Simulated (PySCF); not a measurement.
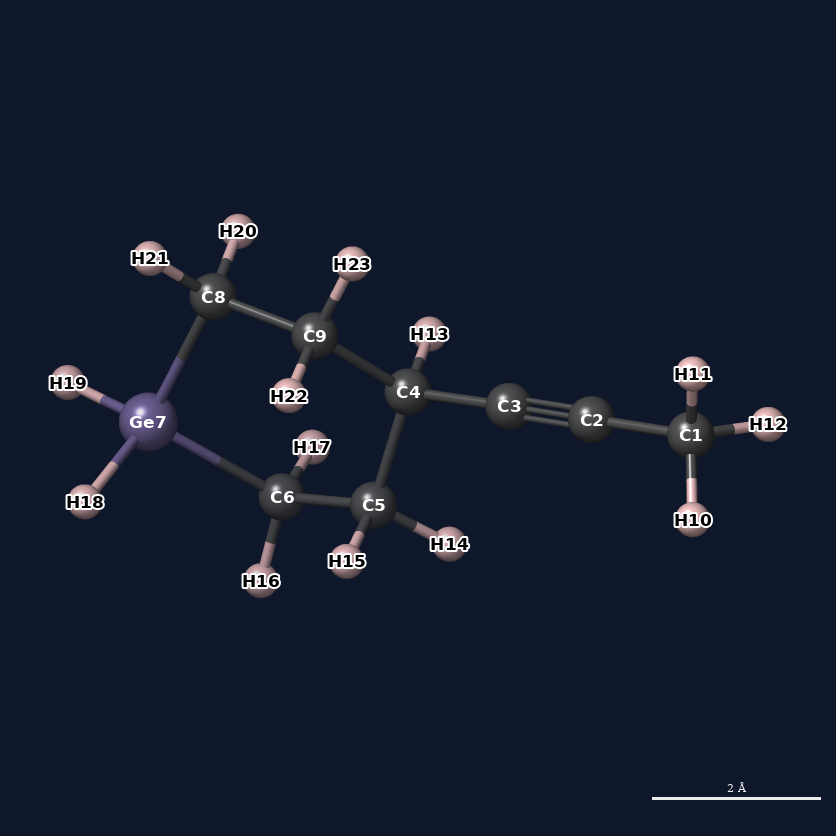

Numbered structure. The geometry was computed by an optimisation with PBE0-D3(BJ)/def2-SVP. No frequency run is at hand to confirm it as a minimum.

Question: How are the neighbours of atom 2 arranged?

Answer: C2 has 2 neighbours (C1 at 1.45, C3 at 1.21 Å); the arrangement is linear.

Question: How are the neighbours of atom 7 arranged?

Answer: Ge7 has 4 neighbours (C6 at 1.96, C8 at 1.96, H18 at 1.55, H19 at 1.54 Å); the arrangement is tetrahedral.

Question: Describe the coordination of atom 6.

Answer: C6 has 4 neighbours (C5 at 1.53, Ge7 at 1.96, H16 at 1.10, H17 at 1.10 Å); the arrangement is tetrahedral.

Question: What is the geometry at C5?

Answer: C5 has 4 neighbours (C4 at 1.54, C6 at 1.53, H14 at 1.10, H15 at 1.10 Å); the arrangement is tetrahedral.

Question: What is the dihedral angle C6–Ge7–C8–C9?

Answer: 43° in size, that is gauche.

Timing: the PBE0-D3(BJ)/def2-SVP geometry optimisation behind this (23 atoms in its input) needed 4.2 min (wall time) on one thread of Arm Neoverse V2, with a peak memory of 1.1 GiB. The host was shared with other jobs, which can slow a run.
